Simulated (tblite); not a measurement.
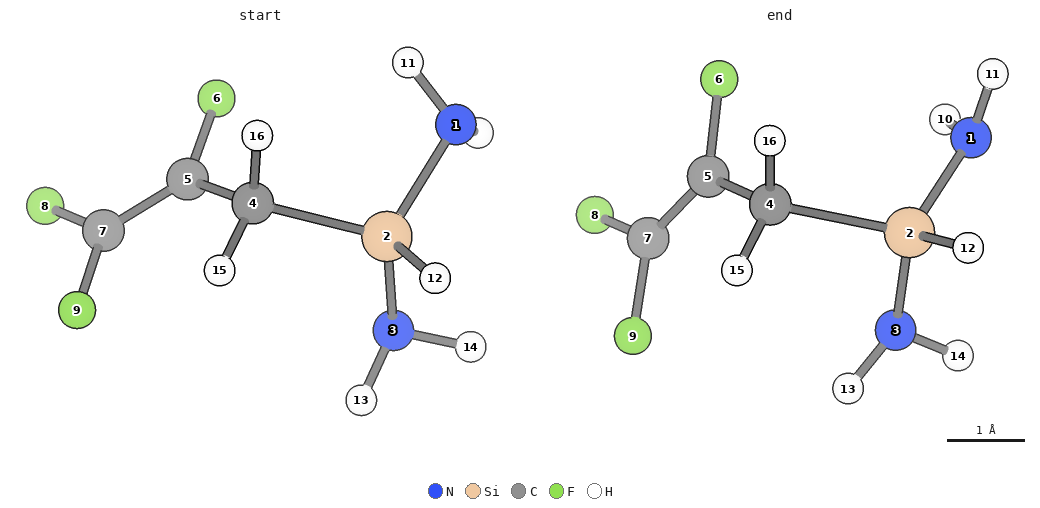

The structure of C$_{3}$H$_{7}$F$_{3}$N$_{2}$Si before (left) and after (right) a relaxation, at one scale.

A ball-and-stick model, seen face on.

Method: GFN2-xTB geometry optimisation, gas phase in tblite. 

> Describe what moved and what it gained.

The atom that moves furthest after the best rigid fit is F9 (0.89 Å). Largest moves by element: F 0.89 Å, H 0.86 Å, C 0.40 Å, N 0.38 Å, Si 0.10 Å. Among the contacts that change: Si2–N3 1.788 → 1.717 Å, Si2–C4 1.865 → 1.935 Å, N1–Si2 1.781 → 1.717 Å, N3–H14 1.051 → 1.006 Å. Bond angles that change, for instance: Si2–N1–H11 107.3° → 119.1°, N3–Si2–H12 108.8° → 120.6°, Si2–N1–H10 107.5° → 118.3°. Among other motions, groups turn about N1–Si2 by about 55°, C4–C5 by about 20°. The energy falls by 64.2 kJ/mol in 129 geometry steps. The run took 1.6 s on 1 thread of Arm Neoverse N1, on a shared host.
